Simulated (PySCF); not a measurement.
# C3H7BFP: the cost of one run

The runs use PySCF 2.14.0, with density-fitted response routines of our own; the level of theory stands in each step. All values are computed, except where a source is named. Atoms count from 0, in the outputs and in this text.

## 1. Starting geometry

13 atoms, charge 0, multiplicity 1; geometry from: GFN2-xTB. The atoms were then displaced at random by about 0.01 Å, so the start is not that level's minimum.

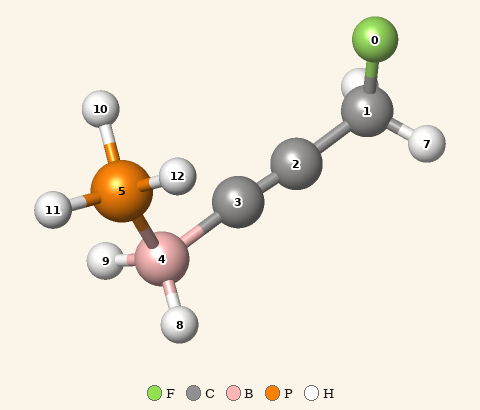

As it starts; fluorine green, carbon grey, boron pink, phosphorus orange, hydrogen white, atoms numbered.

## 2. Geometry optimisation at PBE0-D3(BJ)/def2-SVP

Job settings and geometry (Å):

```
{"job": {"xc": "PBE0", "basis": "def2-SVP", "d3": "d3bj", "grid": 1, "shake": 0.01, "kind": "geom"}, "charge": 0, "multiplicity": 1}
F      2.885140    -1.013130    -0.823730
C      1.845830    -0.704220    -1.731040
C      0.628270    -0.274220    -1.048640
C     -0.297570     0.079260    -0.435080
B     -1.609830     0.526600     0.325610
P     -0.951830     0.409630     2.138050
H      2.245660     0.088780    -2.385760
H      1.691610    -1.612650    -2.308920
H     -2.522220    -0.220500     0.263780
H     -1.897100     1.672430     0.163800
H      0.166810     1.141770     2.465130
H     -1.683430     0.703290     3.282350
H     -0.495530    -0.813930     2.541020
```

The run is started by

```
$ OMP_NUM_THREADS=1 python probes_run.py task.json out
```

The driver reads the jobs from task.json and runs them one after another.

Q: Estimate the wall time and peak memory of this first job on 1 thread of Arm Neoverse V2, shared host.

About 38 s, with a peak of 0.51 GiB.
